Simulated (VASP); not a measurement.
# Run report: ZnS, single-point calculation

ZnS (2 atoms in the cell), computed with DFT, plane waves, PAW, settings varied from a PBE run (VASP 6.6.1).

The structure was built on a prototype by a generator. The geometry comes from this level: r2SCAN (a point of a series of strains).

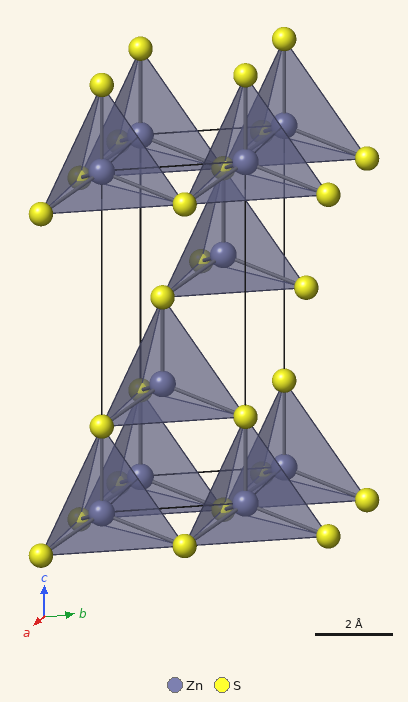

*The structure (polyhedral view of the cell 3 times as large as that of the calculation, set on its symmetry axes, seen slightly off an axis; polyhedra are completed across the faces of the cell).*

INCAR
```
ENCUT = 520.000000
SIGMA = 0.020000
EDIFF = 1.00e-07
GGA = PE
PREC = Accurate
IBRION = -1
ISIF = 2
ISMEAR = -1
NBANDS = 16
NELM = 120
NSW = 0
LASPH = .TRUE.
LCHARG = .FALSE.
LWAVE = .FALSE.
LREAL = .FALSE.
IVDW = 10
```

KPOINTS
```
KPOINTS created by Atomic Simulation Environment
0
Gamma
8 8 8
0 0 0
```

POSCAR
```
Zn S
 1.0000000000000000
    -0.0565262558000000    2.6914412923000000    2.6914412923000000
     2.6914412923000000   -0.0565262558000000    2.6914412923000000
     2.6914412923000000    2.6914412923000000   -0.0565262558000000
 Zn  S
   1   1
Cartesian
 -0.0093943000730111 -0.0093943000730111 -0.0093943000730111
  1.3409833822730111  1.3409833822730111  1.3409833822730113
```

Launch command:
```bash
mpirun -np 1 vasp_std
```

OSZICAR
```
N       E                     dE             d eps       ncg     rms          rms(c)
DAV:   1     0.879463818113E+02    0.87946E+02   -0.89195E+03  2080   0.134E+03
DAV:   2    -0.156635282315E+01   -0.89513E+02   -0.83714E+02  2408   0.256E+02
DAV:   3    -0.721422938591E+01   -0.56479E+01   -0.56261E+01  2600   0.631E+01
DAV:   4    -0.727286711549E+01   -0.58638E-01   -0.58624E-01  2560   0.665E+00
DAV:   5    -0.727357576403E+01   -0.70865E-03   -0.70864E-03  2640   0.695E-01    0.664E+00
DAV:   6    -0.686493429361E+01    0.40864E+00   -0.73907E-01  3192   0.297E+01    0.521E+00
DAV:   7    -0.684501515397E+01    0.19919E-01   -0.24234E-01  2512   0.441E+00    0.265E+00
DAV:   8    -0.684427764054E+01    0.73751E-03   -0.50400E-03  2664   0.812E-01    0.683E-01
DAV:   9    -0.684453917298E+01   -0.26153E-03   -0.12019E-03  2536   0.279E-01    0.101E-01
DAV:  10    -0.684471260254E+01   -0.17343E-03   -0.23136E-04  2576   0.138E-01    0.513E-02
DAV:  11    -0.684470434908E+01    0.82535E-05   -0.35768E-05  2400   0.842E-02    0.834E-03
DAV:  12    -0.684470516205E+01   -0.81297E-06   -0.40926E-06  2896   0.214E-02    0.467E-03
DAV:  13    -0.684470528707E+01   -0.12503E-06   -0.72536E-07  2672   0.748E-03    0.274E-03
DAV:  14    -0.684470527932E+01    0.77466E-08   -0.74438E-08  2200   0.207E-03
   1 F= -.72543028E+01 E0= -.72543028E+01  d E =-.166862E-11
```

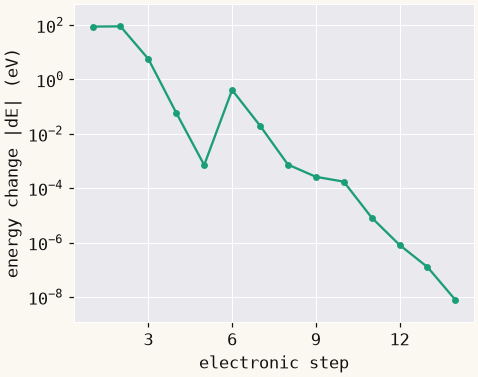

*Convergence of the self-consistent field: energy change |dE| against the electronic step.*

It takes 14 electronic steps. The density is held fixed in the first few steps, and dE rises again when its update begins.

Parts of OUTCAR
```
k-points           NKPTS =     65   k-points in BZ     NKDIM =     65   number of bands    NBANDS=     16

   NELECT =      18.0000    total number of electrons

   dimension x,y,z NGX =    28 NGY =   28 NGZ =   28
   dimension x,y,z NGXF=    56 NGYF=   56 NGZF=   56

  energy-cutoff  :      520.00
  volume of cell :       40.22
      direct lattice vectors                 reciprocal lattice vectors
    -0.056526256  2.691441292  2.691441292    -0.180021675  0.183883641  0.183883641
     2.691441292 -0.056526256  2.691441292     0.183883641 -0.180021675  0.183883641
     2.691441292  2.691441292 -0.056526256     0.183883641  0.183883641 -0.180021675

 k-points in reciprocal lattice and weights: KPOINTS created by Atomic Simulation Env
   0.00000000  0.00000000  0.00000000       0.002
   0.12500000  0.00000000  0.00000000       0.012
   0.25000000  0.00000000  0.00000000       0.012
   0.37500000  0.00000000  0.00000000       0.012
   0.50000000  0.00000000  0.00000000       0.006
   0.12500000  0.12500000  0.00000000       0.012
   0.25000000  0.12500000  0.00000000       0.023
   0.37500000  0.12500000 -0.00000000       0.023
   0.50000000  0.12500000 -0.00000000       0.023
  -0.37500000  0.12500000 -0.00000000       0.023
  -0.25000000  0.12500000 -0.00000000       0.023
  -0.12500000  0.12500000  0.00000000       0.012
   0.25000000  0.25000000  0.00000000       0.012
   0.37500000  0.25000000  0.00000000       0.023
   0.50000000  0.25000000  0.00000000       0.023
  -0.37500000  0.25000000  0.00000000       0.023
  -0.25000000  0.25000000  0.00000000       0.012
   0.37500000  0.37500000  0.00000000       0.012
   0.50000000  0.37500000  0.00000000       0.023
  -0.37500000  0.37500000  0.00000000       0.012
   0.50000000  0.50000000  0.00000000       0.006
   0.12500000  0.12500000  0.12500000       0.004
   0.25000000  0.12500000  0.12500000       0.012
   0.37500000  0.12500000  0.12500000       0.012
   0.50000000  0.12500000  0.12500000       0.012
  -0.37500000  0.12500000  0.12500000       0.012
  -0.25000000  0.12500000  0.12500000       0.012
  -0.12500000  0.12500000  0.12500000       0.012
   0.25000000  0.25000000  0.12500000       0.012
   0.37500000  0.25000000  0.12500000       0.023
   0.50000000  0.25000000  0.12500000       0.023
  -0.37500000  0.25000000  0.12500000       0.023
  -0.25000000  0.25000000  0.12500000       0.023
  -0.12500000  0.25000000  0.12500000       0.023
   0.37500000  0.37500000  0.12500000       0.012
   0.50000000  0.37500000  0.12500000       0.023
  -0.37500000  0.37500000  0.12500000       0.023
  -0.25000000  0.37500000  0.12500000       0.023
  -0.12500000  0.37500000  0.12500000       0.023
   0.50000000  0.50000000  0.12500000       0.012
  -0.37500000  0.50000000  0.12500000       0.023
  -0.25000000  0.50000000  0.12500000       0.023
  -0.12500000  0.50000000  0.12500000       0.012
  -0.37500000 -0.37500000  0.12500000       0.012
  -0.25000000 -0.37500000  0.12500000       0.023
  -0.25000000 -0.25000000  0.12500000       0.012
   0.25000000  0.25000000  0.25000000       0.004
   0.37500000  0.25000000  0.25000000       0.012
   0.50000000  0.25000000  0.25000000       0.012
  -0.37500000  0.25000000  0.25000000       0.012
  -0.25000000  0.25000000  0.25000000       0.012
   0.37500000  0.37500000  0.25000000       0.012
   0.50000000  0.37500000  0.25000000       0.023
  -0.37500000  0.37500000  0.25000000       0.023
  -0.25000000  0.37500000  0.25000000       0.023
   0.50000000  0.50000000  0.25000000       0.012
  -0.37500000  0.50000000  0.25000000       0.023
  -0.25000000  0.50000000  0.25000000       0.012
  -0.37500000 -0.37500000  0.25000000       0.012
   0.37500000  0.37500000  0.37500000       0.004
   0.50000000  0.37500000  0.37500000       0.012
  -0.37500000  0.37500000  0.37500000       0.012
   0.50000000  0.50000000  0.37500000       0.012
  -0.37500000  0.50000000  0.37500000       0.012
   0.50000000  0.50000000  0.50000000       0.002

 E-fermi :   2.4395

 k-point     1 :       0.0000    0.0000    0.0000
  band No.  band energies     occupation
      1     -11.0766      2.00000
      2      -4.3390      2.00000
      3      -4.3390      2.00000
      4      -4.3235      2.00000
      5      -3.8598      2.00000
      6      -3.8598      2.00000
      7       1.8801      2.00000
      8       1.8801      2.00000
      9       2.0246      2.00000
     10       3.9431      0.00000
     11       8.2102      0.00000
     12       8.2102      0.00000
     13       8.6338      0.00000
     14      13.6746      0.00000
     15      13.6746      0.00000
     16      13.6992      0.00000

 k-point     2 :       0.1250    0.0000    0.0000
  band No.  band energies     occupation
      1     -10.9659      2.00000
      2      -4.3354      2.00000
      3      -4.3183      2.00000
      4      -4.3049      2.00000
      5      -3.8620      2.00000
      6      -3.8604      2.00000
      7       0.7854      2.00000
      8       1.7426      2.00000
      9       1.8726      2.00000
     10       4.7807      0.00000
     11       8.1703      0.00000
     12       8.4668      0.00000
     13       8.8191      0.00000
     14      13.0575      0.00000
     15      13.1619      0.00000
     16      14.4968      0.00000

 k-point     3 :       0.2500    0.0000    0.0000
  band No.  band energies     occupation
      1     -10.6773      2.00000
      2      -4.2879      2.00000
      3      -4.2724      2.00000
      4      -4.2604      2.00000
      5      -3.8611      2.00000
      6      -3.8552      2.00000
      7      -0.8981      2.00000
      8       1.4416      2.00000
      9       1.5679      2.00000
     10       5.3851      0.00000
     11       8.7410      0.00000
     12       8.8815      0.00000
     13       9.1524      0.00000
     14      12.7680      0.00000
     15      13.0666      0.00000
     16      14.1460      0.00000

 k-point     4 :       0.3750    0.0000    0.0000
  band No.  band energies     occupation
      1     -10.3510      2.00000
      2      -4.2348      2.00000
      3      -4.2340      2.00000
      4      -4.0692      2.00000
      5      -3.8482      2.00000
      6      -3.8372      2.00000
      7      -2.3767      2.00000
      8       1.1721      2.00000
      9       1.2954      2.00000
     10       5.3448      0.00000
     11       8.9343      0.00000
     12       9.0609      0.00000
     13      10.0784      0.00000
     14      13.7447      0.00000
     15      13.7606      0.00000
     16      14.2156      0.00000

 k-point     5 :       0.5000    0.0000    0.0000
  band No.  band energies     occupation
      1     -10.2017      2.00000
      2      -4.2231      2.00000
      3      -4.2225      2.00000
      4      -3.8384      2.00000
      5      -3.8306      2.00000
      6      -3.6743      2.00000
      7      -3.2494      2.00000
      8       1.0673      2.00000
      9       1.1894      2.00000
     10       5.2764      0.00000
     11       8.8730      0.00000
     12       8.9871      0.00000
     13      10.6962      0.00000
     14      14.0375      0.00000
     15      15.0003      0.00000
     16      15.4061      0.00000

 [... the levels of 59 k-points are left out ...]

 k-point    65 :       0.5000    0.5000    0.5000
  band No.  band energies     occupation
      1     -10.1279      2.00000
      2      -4.2272      2.00000
      3      -4.2272      2.00000
      4      -3.8263      2.00000
      5      -3.8263      2.00000
      6      -3.6346      2.00000
      7      -3.1721      2.00000
      8       0.9900      2.00000
      9       0.9900      2.00000
     10       4.9692      0.00000
     11       8.6905      0.00000
     12       8.6905      0.00000
     13      10.7873      0.00000
     14      13.9803      0.00000
     15      15.3878      0.00000
     16      15.3878      0.00000

  Total      -0.65972    -0.65972    -0.65972     0.23481     0.23481     0.23481
  in kB     -26.27951   -26.27951   -26.27951     9.35357     9.35357     9.35357
  external pressure =      -26.28 kB  Pullay stress =        0.00 kB

 POSITION                                       TOTAL-FORCE (eV/Angst)
 -----------------------------------------------------------------------------------
      5.31696      5.31696      5.31696        -0.008380     -0.008380     -0.008380
      1.34098      1.34098      1.34098         0.008380      0.008380      0.008380
 -----------------------------------------------------------------------------------
    total drift:                               -0.000029     -0.000029     -0.000028

  FREE ENERGIE OF THE ION-ELECTRON SYSTEM (eV)
  ---------------------------------------------------
  free  energy   TOTEN  =        -7.2543027662 eV

  energy  without entropy=       -7.2543027662  energy(sigma->0) =       -7.25430277
```

Summary

- outcome: converged
- space group (tolerance 0.01 Å): R3m (160)
- electrons treated: 18
- free energy: −7.2543 eV
- Fermi energy: 2.439 eV
- band gap: 1.92 eV
- pressure: −2.63 GPa
- largest force (length of the vector): 0.015 eV/Å
- hardware: 1 CPU thread, shared host
- wall time: 40 s
- peak memory: 0.18 GiB

Notes

Settings chosen away from the usual ones: IVDW = 10.

Hardware: one MPI rank of Intel Xeon Platinum 8488C. The machine was shared with other jobs.
